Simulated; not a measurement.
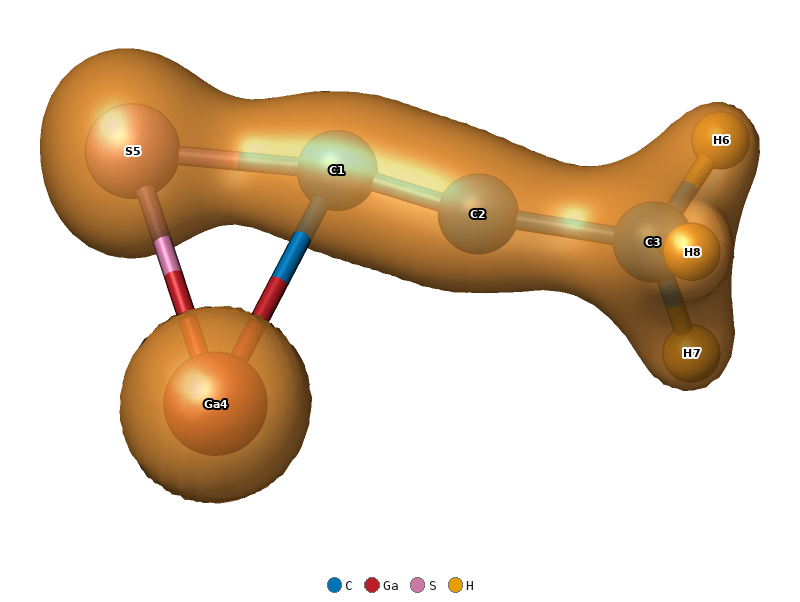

*C$_{3}$H$_{3}$GaS. Isosurface of the total electron density at 0.8 e/Å³ (orange), seen at a tilt.*

Geometry: B3LYP/6-31G*.

All numbers below come from isolated molecule in a Gaussian basis; Kohn-Sham density functional theory, functional PBE0.

The calculation's input:

```
basis:
  gaussian: {orbitals: def2-TZVPD}
crystal:
  periodic: [false, false, false]
  atoms:
    - symbol: C
      position_ang: [-1.729068, 0.204398, 0.053826]
    - symbol: C
      position_ang: [-0.780957, -0.578288, 0.089193]
    - symbol: C
      position_ang: [0.472787, -1.326059, 0.189107]
    - symbol: Ga
      position_ang: [-3.361072, -1.445327, -0.562013]
    - symbol: S
      position_ang: [-3.235287, 0.964670, -0.091856]
    - symbol: H
      position_ang: [1.290187, -0.651825, 0.474398]
    - symbol: H
      position_ang: [0.747224, -1.793100, -0.764609]
    - symbol: H
      position_ang: [0.417447, -2.117256, 0.946694]
total_charge: 0
hamiltonian: {xc: {name: PBE0}}
output: {forces: true, orbitals: {seedname: orbitals}}
```

Launched as:

```sh
dft run input.yaml --threads 2 --pin off --max-ram 4350MiB --events-out events.jsonl --progress --plain --runs-dir runs
```

### What does this surface tell about the bonding?

At this value the surface falls into two separate pieces. It bridges the sampled C–C (1.23 Å) and C–S (1.69 Å) contacts, where the density stays above the isovalue. It is pinched off along the sampled C–Ga (2.40 Å) and Ga–S (2.46 Å) contacts. On the grid the lowest density along these lines, outside the cores, is 2.6 e/Å³ (C–C, 1.23 Å), 1.4 e/Å³ (C–S, 1.69 Å), 0.28 e/Å³ (C–Ga, 2.40 Å) and 0.39 e/Å³ (Ga–S, 2.46 Å).

Time and hardware: the run behind this (8 atoms in its input) took 10 s of wall time on 2 threads of Arm Neoverse V2. The host was shared, so the time is rough. The program was a development build.
